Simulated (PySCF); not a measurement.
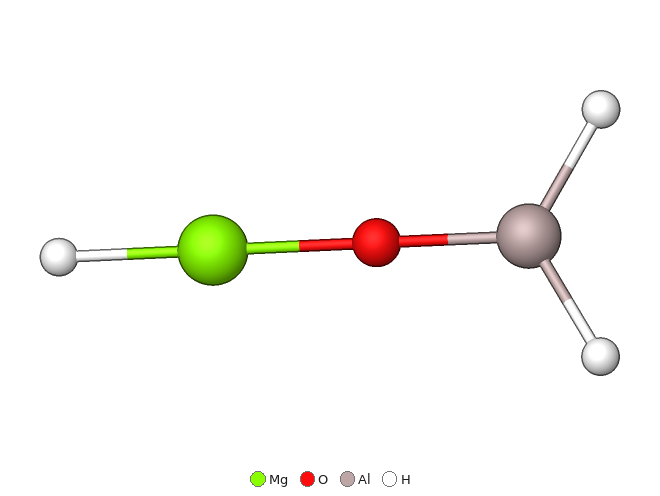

The computed structure is the end point of a PBE0-D4/def2-TZVP optimisation. No frequency run is at hand to confirm it as a minimum. Level of theory: RHF-CCSD(T), frozen core/def2-TZVPP, density fitting (PySCF 2.14.0).

Question: Estimate the T1 diagnostic.

Answer: 0.012.

Cost: the CCSD(T)/def2-TZVPP run behind this (6 atoms in its input) needed 4 min (wall time) on 2 threads of Arm Neoverse V1. The host was shared with other jobs.
